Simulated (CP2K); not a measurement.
**CH6Sn (SMILES [CH3][SnH3]): PBE0/TZV2P-MOLOPT-PBE0-GTH (core potential)**

What is the energy change on altering one bond length of CH6Sn at PBE0/TZV2P-MOLOPT-PBE0-GTH (core potential)? 

The results are computed with CP2K 2026.2.

2 further runs of the same task are left out: 1 that didn't finish, 1 set aside as unsound or not needed.

**1. The structure to begin with**

CH6Sn has 8 atoms, charge 0, and is taken as a singlet. SMILES: `[CH3][SnH3]`. Geometry: relaxed at PBE0-D4/def2-TZVP.

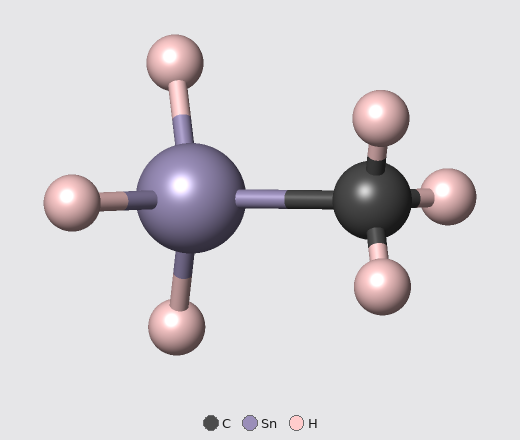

The structure, seen from a chosen angle (carbon dark grey, tin purple, hydrogen pink).

**2. The energy at PBE0/TZV2P-MOLOPT-PBE0-GTH (core potential)**

mol.inp reads:

```
&GLOBAL
  PROJECT mol
  RUN_TYPE ENERGY
  PRINT_LEVEL MEDIUM
&END GLOBAL
&FORCE_EVAL
  METHOD QS
  &DFT
    BASIS_SET_FILE_NAME BASIS_MOLOPT_UZH
    BASIS_SET_FILE_NAME BASIS_ADMM_UZH
    POTENTIAL_FILE_NAME POTENTIAL_UZH
    &QS
      METHOD GPW
      EPS_DEFAULT 1.0E-10
    &END QS
    &MGRID
      CUTOFF 400
      REL_CUTOFF 50
      NGRIDS 4
    &END MGRID
    &POISSON
      PERIODIC NONE
      POISSON_SOLVER MULTIPOLE
    &END POISSON
    &SCF
      SCF_GUESS ATOMIC
      EPS_SCF 1.0E-06
      MAX_SCF 150
      ADDED_MOS 3
      &DIAGONALIZATION
        ALGORITHM STANDARD
      &END DIAGONALIZATION
      &MIXING
        METHOD DIRECT_P_MIXING
        ALPHA 0.4
      &END MIXING
    &END SCF
    &XC
      &XC_FUNCTIONAL
        &PBE
          SCALE_X 0.75
          SCALE_C 1.0
        &END PBE
      &END XC_FUNCTIONAL
      &HF
        FRACTION 0.25
        &SCREENING
          EPS_SCHWARZ 1.0E-09
        &END SCREENING
        &MEMORY
          MAX_MEMORY 1050
        &END MEMORY
      &END HF
    &END XC
    &AUXILIARY_DENSITY_MATRIX_METHOD
      ADMM_TYPE ADMMS
      EXCH_CORRECTION_FUNC PBEX
    &END AUXILIARY_DENSITY_MATRIX_METHOD
    &PRINT
      &MOMENTS
        PERIODIC F
        REFERENCE COM
        MAX_MOMENT 1
      &END MOMENTS
      &MO ON
        ENERGIES T
        OCCUPATION_NUMBERS T
        NDIGITS 6
        &EACH
          QS_SCF 0
        &END EACH
        ADD_LAST NUMERIC
      &END MO
      &HIRSHFELD OFF
      &END HIRSHFELD
    &END PRINT
  &END DFT
  &SUBSYS
    &CELL
      ABC 10.8 10 9.9
      PERIODIC NONE
    &END CELL
    &COORD
      C      1.094500     0.367400    -0.110600
      Sn    -0.919400    -0.329100     0.082100
      H      1.300500     0.627700    -1.148800
      H      1.789300    -0.411200     0.204000
      H      1.244600     1.249200     0.512300
      H     -2.012000     0.886800    -0.417500
      H     -1.156700    -1.716400    -0.887800
      H     -1.248700    -0.731500     1.710400
    &END COORD
    &TOPOLOGY
      &CENTER_COORDINATES
      &END CENTER_COORDINATES
    &END TOPOLOGY
    &KIND C
      BASIS_SET ORB TZV2P-MOLOPT-PBE0-GTH-q4
      BASIS_SET AUX_FIT admm-tzp-q4
      POTENTIAL GTH-PBE0-q4
    &END KIND
    &KIND Sn
      BASIS_SET ORB TZV2P-MOLOPT-PBE0-GTH-q4
      BASIS_SET AUX_FIT admm-tzp-q4
      POTENTIAL GTH-PBE0-q4
    &END KIND
    &KIND H
      BASIS_SET ORB TZV2P-MOLOPT-PBE0-GTH-q1
      BASIS_SET AUX_FIT admm-tzp-q1
      POTENTIAL GTH-PBE0-q1
    &END KIND
  &END SUBSYS
&END FORCE_EVAL
```

Launch:

```console
$ OMP_NUM_THREADS=1 cp2k.psmp mol.inp > mol.out
```

What it wrote:

```text
CP2K| version string:                                       CP2K version 2026.2
[...]
 GLOBAL| Method name                                                        CP2K
[...]
 GLOBAL| Run type                                                         ENERGY
[...]
 DFT| Spin restricted Kohn-Sham (RKS) calculation                            RKS
 DFT| Multiplicity                                                             1
[...]
 DFT| Charge                                                                   0
[...]
 FUNCTIONAL| PBE:
 QS| Method:                                                                 GPW
[...]
 QS| Density cutoff [a.u.]:                                                200.0
[...]
 QS| Relative density cutoff [a.u.]:                                        25.0
[...]
                             - Atoms:                                          8
[...]
                             - Spherical basis functions:                    142
[...]
 Number of electrons:                                                         14
[...]
     1 P_Mix/Diag. 0.40E+00    3.4     1.78236101       -11.3717224765 -1.14E+01
[...]
    15 DIIS/Diag.  0.17E-06    2.7     0.00000013       -12.6882007342 -4.11E-12
  *** SCF run converged in    15 steps ***
[...]
  Overlap energy of the core charge distribution:               0.00000243419404
  Self energy of the core charge distribution:                -29.20229431216119
  Core Hamiltonian energy:                                      8.61814473637475
  Hartree energy:                                              12.76405717188835
  Exchange-correlation energy:                                 -3.75278152786052
  Hartree-Fock Exchange energy:                                -1.11532923667083
  Total energy:                                               -12.68820073423541
[...]
                     Mulliken Population Analysis
 #  Atom  Element  Kind  Atomic population                           Net charge
       1     C        1          4.368600                             -0.368600
       2     Sn       2          3.624552                              0.375448
       3     H        3          0.929788                              0.070212
       4     H        3          0.929612                              0.070388
       5     H        3          0.929670                              0.070330
       6     H        3          1.072825                             -0.072825
       7     H        3          1.072662                             -0.072662
       8     H        3          1.072291                             -0.072291
 # Total charge                             14.000000                 -0.000000
[...]
  Dipole moment [Debye]
    X=  0.6795489E+00 Y=  0.2340426E+00 Z= -0.6033966E-01  Total=      0.7212514
 ENERGY| Total FORCE_EVAL ( QS ) energy [hartree]            -12.688200734235405
[...]
```

It took 42 s on 1 thread of Arm Neoverse V1, shared host; peak memory 0.97 GiB.

**3. The distorted shape, same level**

molecule.xyz reads:

```xyz
8

C      1.063595     0.328349     0.045154
Sn    -0.950305    -0.368151     0.237854
H      1.300500     0.627700    -1.148800
H      1.758395    -0.450251     0.359754
H      1.213695     1.210149     0.668054
H     -2.042905     0.847749    -0.261746
H     -1.187605    -1.755451    -0.732046
H     -1.279605    -0.770551     1.866154
```

gas.inp reads:

```
&GLOBAL
    PROJECT gas
    RUN_TYPE ENERGY
    PRINT_LEVEL MEDIUM
&END GLOBAL

&FORCE_EVAL
    METHOD Quickstep
    &DFT
        BASIS_SET_FILE_NAME BASIS_MOLOPT_UZH
        BASIS_SET_FILE_NAME BASIS_ADMM_UZH
        POTENTIAL_FILE_NAME POTENTIAL_UZH
        CHARGE 0
        MULTIPLICITY 1
        &QS
            METHOD GPW
            EPS_DEFAULT 1.0E-10
        &END QS
        &MGRID
            CUTOFF 400
            REL_CUTOFF 50
            NGRIDS 4
        &END MGRID
        &POISSON
            PERIODIC NONE
            POISSON_SOLVER MULTIPOLE
        &END POISSON
        &SCF
            SCF_GUESS ATOMIC
            EPS_SCF 1.0E-06
            MAX_SCF 30
            &OT ON
                MINIMIZER DIIS
                PRECONDITIONER FULL_SINGLE_INVERSE
            &END OT
            &OUTER_SCF
                EPS_SCF 1.0E-06
                MAX_SCF 5
            &END OUTER_SCF
        &END SCF
        &XC
            &XC_FUNCTIONAL
                &PBE
                    SCALE_X 0.75
                    SCALE_C 1.0
                &END PBE
            &END XC_FUNCTIONAL
            &HF
                FRACTION 0.25
                &SCREENING
                    EPS_SCHWARZ 1.0E-09
                    SCREEN_ON_INITIAL_P F
                &END SCREENING
                &INTERACTION_POTENTIAL
                    POTENTIAL_TYPE COULOMB
                &END INTERACTION_POTENTIAL
                &MEMORY
                    MAX_MEMORY 1050
                &END MEMORY
            &END HF
        &END XC
        &AUXILIARY_DENSITY_MATRIX_METHOD
            ADMM_TYPE ADMMS
            EXCH_CORRECTION_FUNC PBEX
        &END AUXILIARY_DENSITY_MATRIX_METHOD
        &PRINT
            &MOMENTS
                PERIODIC F
                REFERENCE COM
                MAX_MOMENT 1
            &END MOMENTS
            &MO_CUBES
                NLUMO 5
                NHOMO -1
                WRITE_CUBE F
            &END MO_CUBES
            &HIRSHFELD OFF
            &END HIRSHFELD
        &END PRINT
    &END DFT
    &SUBSYS
        &CELL
            ABC [angstrom] 10.8 10 10
            PERIODIC NONE
        &END CELL
        &TOPOLOGY
            COORD_FILE_NAME molecule.xyz
            COORD_FILE_FORMAT XYZ
            &CENTER_COORDINATES
            &END CENTER_COORDINATES
        &END TOPOLOGY
        &KIND C
            BASIS_SET ORB TZV2P-MOLOPT-PBE0-GTH-q4
            BASIS_SET AUX_FIT admm-tzp-q4
            POTENTIAL GTH-PBE0-q4
        &END KIND
        &KIND Sn
            BASIS_SET ORB TZV2P-MOLOPT-PBE0-GTH-q4
            BASIS_SET AUX_FIT admm-tzp-q4
            POTENTIAL GTH-PBE0-q4
        &END KIND
        &KIND H
            BASIS_SET ORB TZV2P-MOLOPT-PBE0-GTH-q1
            BASIS_SET AUX_FIT admm-tzp-q1
            POTENTIAL GTH-PBE0-q1
        &END KIND
    &END SUBSYS
&END FORCE_EVAL
```

Launch:

```console
$ OMP_NUM_THREADS=1 cp2k.psmp -i gas.inp > gas.out 2>&1
```

What it wrote, shortened:

```text
CP2K| version string:                                       CP2K version 2026.2
[...]
 GLOBAL| Method name                                                        CP2K
[...]
 GLOBAL| Run type                                                         ENERGY
[...]
 DFT| Spin restricted Kohn-Sham (RKS) calculation                            RKS
 DFT| Multiplicity                                                             1
[...]
 DFT| Charge                                                                   0
[...]
 FUNCTIONAL| PBE:
 QS| Method:                                                                 GPW
[...]
 QS| Density cutoff [a.u.]:                                                200.0
[...]
 QS| Relative density cutoff [a.u.]:                                        25.0
[...]
                             - Atoms:                                          8
[...]
                             - Spherical basis functions:                    142
[...]
 Number of electrons:                                                         14
[...]
     1 OT DIIS     0.80E-01    3.8     0.14742353       -11.0502918343 -1.11E+01
[...]
    22 OT DIIS     0.80E-01    2.8     0.00000074       -12.6756606551 -2.40E-10
  *** SCF run converged in    22 steps ***
[...]
  Overlap energy of the core charge distribution:               0.00000208371238
  Self energy of the core charge distribution:                -29.20229431216119
  Core Hamiltonian energy:                                      8.47444918130676
  Hartree energy:                                              12.86901414869258
  Exchange-correlation energy:                                 -3.71485908814739
  Hartree-Fock Exchange energy:                                -1.10197266845330
  Total energy:                                               -12.67566065505016
[...]
                     Mulliken Population Analysis
 #  Atom  Element  Kind  Atomic population                           Net charge
       1     C        1          4.385390                             -0.385390
       2     Sn       2          3.621723                              0.378277
       3     H        3          0.929153                              0.070847
[...]
  Dipole moment [Debye]
    X=  0.6396381E+00 Y=  0.2079423E+00 Z=  0.8710557E-02  Total=      0.6726461
[...]
 HOMO - LUMO gap [eV] :    9.037467
 ENERGY| Total FORCE_EVAL ( QS ) energy [hartree]            -12.675660655050162
[...]
```

It took 68 s on 1 thread of Arm Neoverse V1, shared host; peak memory 1 GiB.

**4. Results**

Level: PBE0/TZV2P-MOLOPT-PBE0-GTH (core potential).

| quantity | value |
| --- | --- |
| first shape: total energy | -12.68820 Eh |
| first shape: dipole moment | 0.72 D |
| first shape: HOMO energy | -8.40 eV |
| first shape: LUMO energy | 0.71 eV |
| first shape: HOMO–LUMO gap | 9.11 eV |
| distorted shape: total energy | -12.67566 Eh |
| distorted shape: dipole moment | 0.67 D |
| distorted shape: HOMO energy | -8.40 eV |
| distorted shape: LUMO energy | 0.64 eV |
| distorted shape: HOMO–LUMO gap | 9.04 eV |
| energy change with the C1–H3 bond stretched from 1.090 to 1.253 Å | 0.341 eV |

What this shows: With the C1–H3 bond stretched from 1.090 to 1.253 Å the energy rises by 0.34 eV (7.9 kcal/mol).
